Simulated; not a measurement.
# Emission and its phonon sideband

A model of a colour centre with displaced harmonic modes; the modes are chosen for illustration and stand for no material. The left panel shows two vibrations and how strongly an electronic transition excites each, the right one the spectrum that follows at 200 K. The transition without any vibration lies at 8.292 eV (dashed).

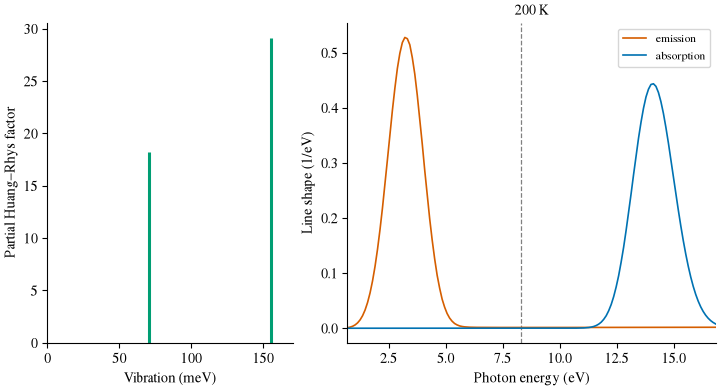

The Huang–Rhys factors add up to 47.30, the mean number of quanta that the transition leaves behind at low temperature. The mode at 155.2 meV carries the largest part of the relaxation energy, which is 5.81 eV in all. At absolute zero the zero-phonon line has a share exp(−47.30) = 2.9 × 10⁻²¹ of the line shape, before the factor of the photon energy that emission and absorption add, so the spectrum is all sideband. Emission peaks at 3.211 eV and absorption at 14.111 eV, on either side of the zero-phonon line.

Values given without a source come from calculations.

Measured cost: 1.7 s on 1 thread of Arm Neoverse N1, shared host (sum-sidebands (post-processing)).
